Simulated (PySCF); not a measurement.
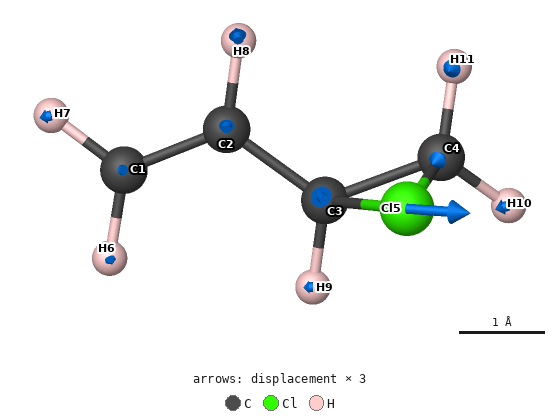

This is a relaxation of C4H6Cl (charge +1). The starting structure is drawn; blue arrows show the displacements, magnified 3 times. The two geometries are superimposed by the best rigid fit.

A ball-and-stick model, seen face on.

The start comes from GFN2-xTB.

All numbers below come from PySCF 2.14.0, density-fitted response routines, PBE0-D3(BJ)/def2-SVP geometry optimisation, gas phase. 

Question: Which element moves most?

Answer: Chlorine: up to 0.27 Å, against 0.11 Å for carbon.

Question: What did the optimiser do to the structure, and how much energy did it gain?

Answer: After 7 geometry steps the energy has fallen by 17.2 kJ/mol. The largest force component goes from 0.8 to 0.011 eV/Å. The atom that moves furthest after the best rigid fit is Cl5 (0.27 Å). Largest moves by element: Cl 0.27 Å, C 0.11 Å, H 0.08 Å. Near-neighbour distances that change, for instance: C3–Cl5 1.987 → 2.317 Å, C2–C3 1.436 → 1.406 Å, C1–C2 1.338 → 1.363 Å, C1–H7 1.077 → 1.095 Å. Among the angles between lasting bonds that change: C3–C4–Cl5 73.9° → 89.6°, C3–C4–H10 119.0° → 115.9°, Cl5–C4–H10 112.2° → 109.4°.

Run time: the PBE0-D3(BJ)/def2-SVP geometry optimisation behind this (11 atoms in its input) took 44 s of wall time on one thread (processor not recorded).
